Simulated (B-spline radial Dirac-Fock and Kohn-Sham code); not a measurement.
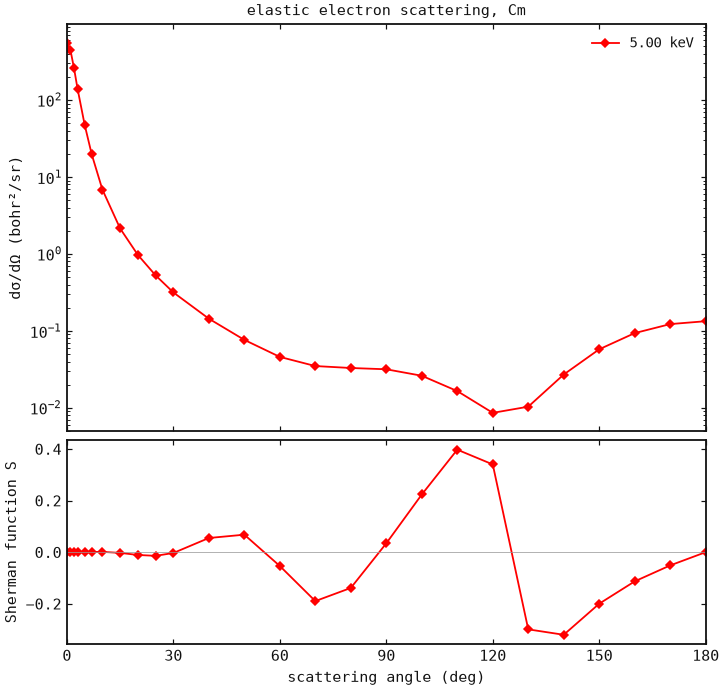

Fig. 1. Differential cross section for elastic electron scattering and the Sherman function against angle at 5.00 keV, computed at the marked angles. It refers to neutral Cm. Computed with a radial B-spline solver: Dirac partial waves in the static Dirac–Fock field with Furness–McCarthy exchange, no polarisation or absorption.

At 5.00 keV the cross section is 558 bohr²/sr at 0°, 0.032 at 90° and 0.13 at 180°, with a minimum near 120°; among the marked angles the Sherman function is largest in size at 110° (0.40), though it can peak far more sharply between them at a deep minimum; the integral is 6.35 bohr².
